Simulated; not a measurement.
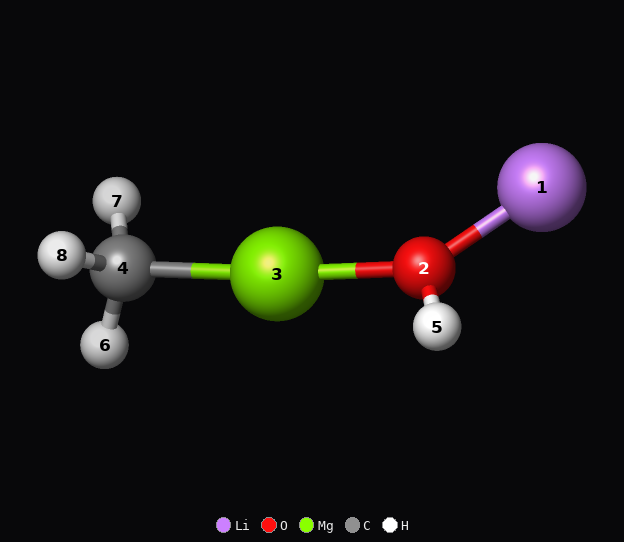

Atoms carry their numbers in the input. Charge +1, singlet. The computed structure is the end point of a PBE-D4/def2-SVP optimisation. No frequency run is at hand to confirm it as a minimum.

Give the bond lengths.

```csv
bond,length (Å)
Li1–O2,1.777
O2–Mg3,1.939
O2–H5,0.979
Mg3–C4,2.080
C4–H6,1.109
C4–H7,1.109
C4–H8,1.109
```

Cost: the run behind this (8 atoms in its input) took 94 s of wall time on 2 threads of Arm Neoverse V2. The host was shared, so the time is rough. The program was a development build.
